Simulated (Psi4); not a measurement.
**Run report: SiH₂Cl, property calculation**

System: SiH₂Cl, multiplicity 2, SMILES [SiH2]Cl.
Method: PBE0/aug-cc-pVDZ, UKS (Psi4 1.11).

The geometry comes from this level: GFN2-xTB.

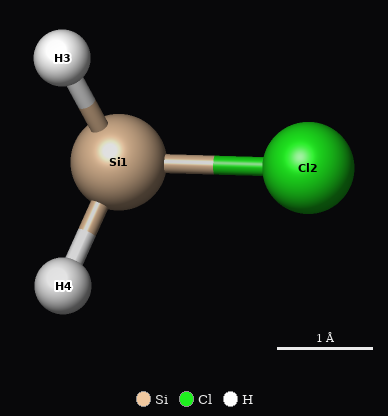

Fig. 1: The structure (ball-and-stick view, seen at a tilt; atoms are numbered from 1 in the order of the input). Bond lengths as drawn: Cl–Si 2.02 Å and H–Si 1.45 Å.

### Input (job.dat)
```
memory 1600 MB

molecule mol {
  0 2
  Si    -0.283580     0.237700     0.131590
  Cl     1.597690    -0.059610     0.811090
  H     -1.065000    -0.978280     0.263310
  H     -0.249110     0.800200    -1.205980
  symmetry c1
}

set reference uks
set puream true
set scf_type pk
set dft_radial_points 99
set dft_spherical_points 590
set d_convergence 1e-10
set e_convergence 1e-10
set maxiter 150

e, wfn = energy("pbe0/aug-cc-pVDZ", return_wfn=True)
oeprop(wfn, "DIPOLE", "QUADRUPOLE", "MULLIKEN_CHARGES", "LOWDIN_CHARGES", title="PBE0")
```

Run on 1 thread of Intel Xeon (Sapphire Rapids), 16 GiB of memory available, shared host.

Command:
```bash
psi4 -i job.dat -o job.out -n 1
```

### The program's output
```
Psi4 1.11 release

   => Loading Basis Set <=

    Name: AUG-CC-PVDZ
    Role: ORBITAL
    Keyword: BASIS

         ---------------------------------------------------------
                                   SCF
                              UKS Reference
                        1 Threads,   1525 MiB Core
         ---------------------------------------------------------

  ==> Geometry <==

    Molecular point group: c1
    Full point group: C1

    Geometry (in Angstrom), charge = 0, multiplicity = 2:

       Center              X                  Y                   Z               Mass
    ------------   -----------------  -----------------  -----------------  -----------------
         SI          -1.001102643475     0.170180724397    -0.347068250065    27.976926534650
         CL           0.880167356525    -0.127129275603     0.332431749935    34.968852682000
         H           -1.782522643475    -1.045799275603    -0.215348250065     1.007825032230
         H           -0.966632643475     0.732680724397    -1.684638250065     1.007825032230

  Running in c1 symmetry.

  Rotational constants: A =      4.60223  B =      0.24285  C =      0.23483 [cm^-1]
  Rotational constants: A = 137971.49423  B =   7280.47157  C =   7039.97019 [MHz]
  Nuclear repulsion =   78.978688451799243

  Charge       = 0
  Multiplicity = 2
  Electrons    = 33
  Nalpha       = 17
  Nbeta        = 16

  ==> Algorithm <==

  SCF Algorithm Type is PK.
  DIIS enabled.
  MOM disabled.
  Fractional occupation disabled.
  Guess Type is SAD.
  Energy threshold   = 1.00e-10
  Density threshold  = 1.00e-10
  Integral threshold = 1.00e-12

  ==> Primary Basis <==

  Basis Set: AUG-CC-PVDZ
    Blend: AUG-CC-PVDZ
    Number of shells: 32
    Number of basis functions: 72
    Number of Cartesian functions: 76
    Spherical Harmonics?: true
    Max angular momentum: 2

  ==> DFT Potential <==

   => LibXC <=

    Version 7.1.2

   => Composite Functional: PBE0 <=

    PBE0 Hyb-GGA Exchange-Correlation Functional

    Deriv               =              1
    GGA                 =           TRUE
    Meta                =          FALSE

    Exchange Hybrid     =           TRUE
    MP2 Hybrid          =          FALSE

   => Exchange Functionals <=

    0.7500   Perdew, Burke & Ernzerhof

   => Exact (HF) Exchange <=

    0.2500               HF

   => Correlation Functionals <=

    1.0000   Perdew, Burke & Ernzerhof

   => LibXC Density Thresholds  <==

    XC_HYB_GGA_XC_PBEH:  1.00E-15

   => Molecular Quadrature <=

    Radial Scheme          =       TREUTLER
    Pruning Scheme         =           NONE
    Nuclear Scheme         =       TREUTLER

    Blocking Scheme        =         OCTREE
    BS radius alpha        =              1
    Pruning alpha          =              1
    Radial Points          =             99
    Spherical Points       =            590
    Total Points           =         227061
    Total Blocks           =           1734
    Max Points             =            256
    Max Functions          =             72
    Weights Tolerance      =       1.00E-15

  ==> Integral Setup <==

  Using in-core PK algorithm.
   Calculation information:
      Number of atoms:                   4
      Number of AO shells:              32
      Number of primitives:            120
      Number of atomic orbitals:        76
      Number of basis functions:        72

      Integral cutoff                 1.00e-12
      Number of threads:                 1

  Performing in-core PK
  Using 6909012 doubles for integral storage.
  We computed 139636 shell quartets total.
  Whereas there are 139656 unique shell quartets.

  ==> DiskJK: Disk-Based J/K Matrices <==

    J tasked:                  Yes
    K tasked:                  Yes
    wK tasked:                  No
    Memory [MiB]:              678
    Schwarz Cutoff:          1E-12

  Cached 100.0% of DFT collocation blocks in 0.455 [GiB].

  Minimum eigenvalue in the overlap matrix is 9.7295454242E-04.
  Reciprocal condition number of the overlap matrix is 1.5132244853E-04.
    Using symmetric orthogonalization.

  ==> Pre-Iterations <==

  SCF Guess: Superposition of Atomic Densities via on-the-fly atomic UHF (no occupation information).

   -------------------------
    Irrep   Nso     Nmo
   -------------------------
     A         72      72
   -------------------------
    Total      72      72
   -------------------------

  ==> Iterations <==

                        Total Energy        Delta E     RMS |[F,P]|

   @UKS iter SAD:  -750.38804087988478   -7.50388e+02   0.00000e+00
   @UKS iter   1:  -750.57853942407723   -1.90499e-01   2.86571e-03 ADIIS/DIIS
   @UKS iter   2:  -750.59925700685062   -2.07176e-02   1.79043e-03 ADIIS/DIIS
   @UKS iter   3:  -750.60974212064195   -1.04851e-02   3.05303e-04 ADIIS/DIIS
   @UKS iter   4:  -750.61007334787689   -3.31227e-04   7.10894e-05 DIIS
   @UKS iter   5:  -750.61009209728832   -1.87494e-05   3.52957e-05 DIIS
   @UKS iter   6:  -750.61009747749404   -5.38021e-06   6.29036e-06 DIIS
   @UKS iter   7:  -750.61009773870308   -2.61209e-07   1.32185e-06 DIIS
   @UKS iter   8:  -750.61009775310276   -1.43997e-08   6.06676e-07 DIIS
   @UKS iter   9:  -750.61009775470416   -1.60139e-09   1.13410e-07 DIIS
   @UKS iter  10:  -750.61009775478237   -7.82165e-11   2.26551e-08 DIIS
   @UKS iter  11:  -750.61009775478578   -3.41061e-12   5.56147e-09 DIIS
   @UKS iter  12:  -750.61009775478499    7.95808e-13   1.01237e-09 DIIS
   @UKS iter  13:  -750.61009775478578   -7.95808e-13   2.43976e-10 DIIS
   @UKS iter  14:  -750.61009775478544    3.41061e-13   7.55507e-11 DIIS
  Energy and wave function converged.

  ==> Post-Iterations <==

   Electrons on quadrature grid:
      Nalpha   =   17.0000001479 ; deviation = 1.479e-07
      Nbeta    =   16.0000000005 ; deviation = 5.000e-10
      Ntotal   =   33.0000001484 ; deviation = 1.484e-07

   @Spin Contamination Metric:   2.270544226E-03
   @S^2 Expected:                7.500000000E-01
   @S^2 Observed:                7.522705442E-01
   @S   Expected:                5.000000000E-01
   @S   Observed:                5.000000000E-01

    Orbital Energies [Eh]
    ---------------------

    Alpha Occupied:

       1A   -101.725302     2A    -66.312496     3A     -9.542783
       4A     -7.274862     5A     -7.269750     6A     -7.268496
       7A     -5.381052     8A     -3.717973     9A     -3.715158
      10A     -3.711718    11A     -0.867929    12A     -0.567205
      13A     -0.419680    14A     -0.412865    15A     -0.374870
      16A     -0.340642    17A     -0.230914

    Alpha Virtual:

      18A     -0.016020    19A      0.001038    20A      0.028617
      21A      0.032187    22A      0.038259    23A      0.044951
      24A      0.061369    25A      0.081608    26A      0.087684
      27A      0.097134    28A      0.112960    29A      0.121794
      30A      0.135257    31A      0.139797    32A      0.181173
      33A      0.220491    34A      0.249116    35A      0.266112
      36A      0.267551    37A      0.273605    38A      0.325768
      39A      0.329384    40A      0.351915    41A      0.376200
      42A      0.393151    43A      0.403283    44A      0.422584
      45A      0.440201    46A      0.443636    47A      0.501212
      48A      0.516080    49A      0.536301    50A      0.605882
      51A      0.614976    52A      0.628521    53A      0.695453
      54A      0.783551    55A      0.791910    56A      0.792638
      57A      0.857219    58A      0.918000    59A      0.986941
      60A      1.097848    61A      1.181847    62A      1.199719
      63A      1.230251    64A      1.253330    65A      1.275456
      66A      1.455403    67A      1.594052    68A      1.668141
      69A      1.719957    70A      1.804000    71A      1.907554
      72A      2.061250

    Beta Occupied:

       1A   -101.724600     2A    -66.309161     3A     -9.542073
       4A     -7.274128     5A     -7.268082     6A     -7.267748
       7A     -5.376448     8A     -3.712843     9A     -3.709081
      10A     -3.706511    11A     -0.863297    12A     -0.546222
      13A     -0.412109    14A     -0.406274    15A     -0.361536
      16A     -0.337273

    Beta Virtual:

      17A     -0.094886    18A     -0.005206    19A      0.007226
      20A      0.034652    21A      0.044041    22A      0.051793
      23A      0.057930    24A      0.071062    25A      0.091415
      26A      0.096898    27A      0.105293    28A      0.117445
      29A      0.125926    30A      0.146653    31A      0.161500
      32A      0.188413    33A      0.230191    34A      0.256766
      35A      0.271728    36A      0.281055    37A      0.285330
      38A      0.335750    39A      0.336035    40A      0.366366
      41A      0.386026    42A      0.405694    43A      0.420241
      44A      0.427771    45A      0.446910    46A      0.455371
      47A      0.520632    48A      0.537010    49A      0.551264
      50A      0.616268    51A      0.631349    52A      0.657385
      53A      0.717731    54A      0.793695    55A      0.798670
      56A      0.801190    57A      0.860785    58A      0.921740
      59A      0.996946    60A      1.106800    61A      1.185597
      62A      1.204328    63A      1.235737    64A      1.256981
      65A      1.276466    66A      1.460504    67A      1.600906
      68A      1.675175    69A      1.727765    70A      1.810420
      71A      1.916407    72A      2.070048

    Final Occupation by Irrep:
              A
    DOCC [    16 ]
    SOCC [     1 ]
    NA   [    17 ]
    NB   [    16 ]

  @UKS Final Energy:  -750.61009775478544

   => Energetics <=

    Nuclear Repulsion Energy =             78.9786884517992434
    One-Electron Energy =               -1194.7051324129747627
    Two-Electron Energy =                 402.6059026828342553
    DFT Exchange-Correlation Energy =     -37.4895564764440508
    Empirical Dispersion Energy =           0.0000000000000000
    VV10 Nonlocal Energy =                  0.0000000000000000
    Total Energy =                       -750.6100977547853290

  UHF NO Occupations:
  HONO-2 :   15  A 1.9998660
  HONO-1 :   16  A 1.9991942
  HONO-0 :   17  A 1.0000000
  LUNO+0 :   18  A 0.0008058
  LUNO+1 :   19  A 0.0001340
  LUNO+2 :   20  A 0.0001062
  LUNO+3 :   21  A 0.0000758

Computation Completed

Properties will be evaluated at   0.000000,   0.000000,   0.000000 [a0]

Properties computed using the SCF density matrix

 Multipole Moments:

 ------------------------------------------------------------------------------------
     Multipole            Electronic (a.u.)      Nuclear  (a.u.)        Total (a.u.)
 ------------------------------------------------------------------------------------

 L = 1.  Multiply by 2.5417464519 to convert [e a0] to [Debye]
 Dipole X            :          3.0249430           -3.4048088           -0.3798658
 Dipole Y            :          0.1750119           -0.1734506            0.0015613
 Dipole Z            :          1.8861445           -2.0930649           -0.2069204
 Magnitude           :                                                    0.4325697

 ------------------------------------------------------------------------------------

	total time  =         13 seconds =       0.22 minutes

Properties will be evaluated at   0.000000,   0.000000,   0.000000 [a0]

Properties computed using the PBE0 density matrix

 Multipole Moments:

 ------------------------------------------------------------------------------------
     Multipole            Electronic (a.u.)      Nuclear  (a.u.)        Total (a.u.)
 ------------------------------------------------------------------------------------

 L = 1.  Multiply by 2.5417464519 to convert [e a0] to [Debye]
 Dipole X            :          3.0249430           -3.4048088           -0.3798658
 Dipole Y            :          0.1750119           -0.1734506            0.0015613
 Dipole Z            :          1.8861445           -2.0930649           -0.2069204
 Magnitude           :                                                    0.4325697

 L = 2.  Multiply by 1.3450342976 to convert [e a0^2] to [Debye ang]
 Quadrupole XX       :       -131.4870399          111.8188406          -19.6681993
 Quadrupole XY       :         11.3341506          -11.1825934            0.1515572
 Quadrupole XZ       :        -41.8956803           42.3197159            0.4240356
 Quadrupole YY       :        -28.6019440            8.2517644          -20.3501796
 Quadrupole YZ       :          8.9156512           -9.1220788           -0.2064276
 Quadrupole ZZ       :        -43.1589488           23.0314214          -20.1275274
 Traceless XX        :        -63.7377290           64.1181651            0.3804361
 Traceless YY        :         39.1473669          -39.4489111           -0.3015441
 Traceless ZZ        :         24.5903621          -24.6692541           -0.0788920

 ------------------------------------------------------------------------------------
  Mulliken Charges: (a.u.)
   Center  Symbol    Alpha    Beta     Spin     Total
       1    SI     7.43267  6.55101  0.88166  0.01632
       2    CL     8.69018  8.64027  0.04990 -0.33045
       3     H     0.43858  0.40429  0.03429  0.15713
       4     H     0.43858  0.40443  0.03415  0.15699

   Total alpha = 17.00000, Total beta = 16.00000, Total charge = -0.00000

  Lowdin Charges: (a.u.)
   Center  Symbol    Alpha    Beta     Spin     Total
       1    SI     7.18813  6.45808  0.73005  0.35379
       2    CL     8.52809  8.41591  0.11218  0.05600
       3     H     0.64192  0.56296  0.07895 -0.20488
       4     H     0.64187  0.56305  0.07882 -0.20492

  Total alpha = 17.00000, Total beta = 16.00000, Total charge = -0.00000

    Psi4 run time: 0:00:12.95
```

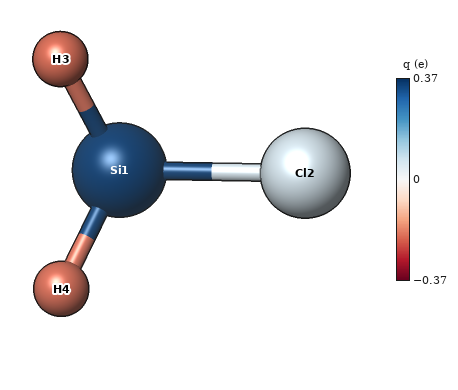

Fig. 2: Löwdin charges, as the colour of each atom (ball-and-stick view, seen on its broad side; atoms are numbered from 1 in the order of the input). By element: Si +0.35, Cl +0.06 and H −0.20 e.

### Summary

| quantity | value |
| --- | --- |
| outcome | converged |
| total energy | −750.610098 hartree |
| basis functions | 72 |
| ⟨S²⟩ | 0.752 |
| dipole moment | 1.10 D |
| wall time | 14 s |
| peak memory | 0.81 GiB |
